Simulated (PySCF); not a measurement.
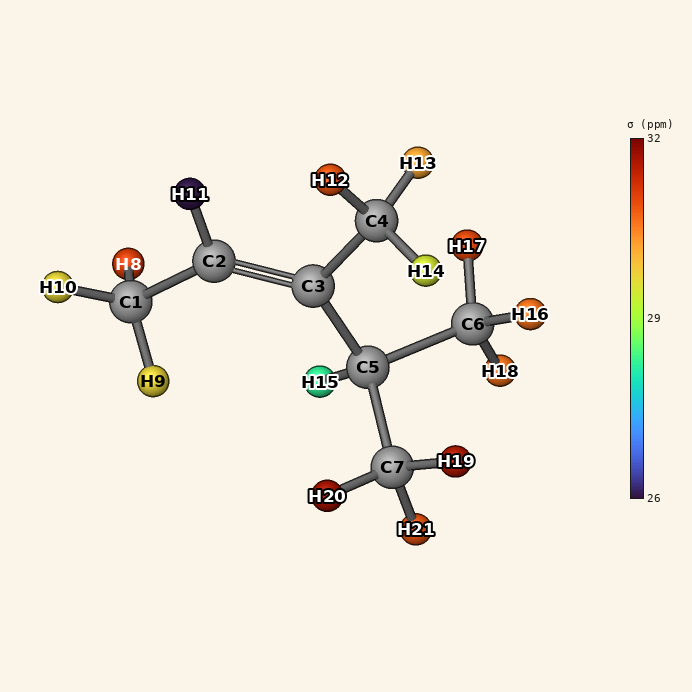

Atoms are coloured by their isotropic NMR shieldings (H only, the others grey). Geometry: a frame of a GFN2-xTB molecular-dynamics simulation, not a minimum. Method: GIAO PBE0/pcSseg-1 NMR shielding, non-relativistic, gas phase (PySCF 2.14.0).

Q: Which H atom is the most shielded (lowest chemical shift)?

A: H20 (31.64 ppm).

Q: Which H atom is the least shielded (highest chemical shift)?

A: H11 (26.06 ppm).

Q: How wide is the range of H shifts?

A: 5.58 ppm.

List the isotropic NMR shieldings of the H atoms.

| atom | σ (ppm) |
| --- | --- |
| H8 | 31.07 |
| H9 | 29.69 |
| H10 | 29.67 |
| H11 | 26.06 |
| H12 | 30.82 |
| H13 | 30.17 |
| H14 | 29.46 |
| H15 | 28.26 |
| H16 | 30.58 |
| H17 | 30.94 |
| H18 | 30.59 |
| H19 | 31.51 |
| H20 | 31.64 |
| H21 | 30.83 |

Run time: the PBE0/pcSseg-1 NMR shielding run behind this (21 atoms in its input) needed 86 s of wall time on one thread (processor not recorded).
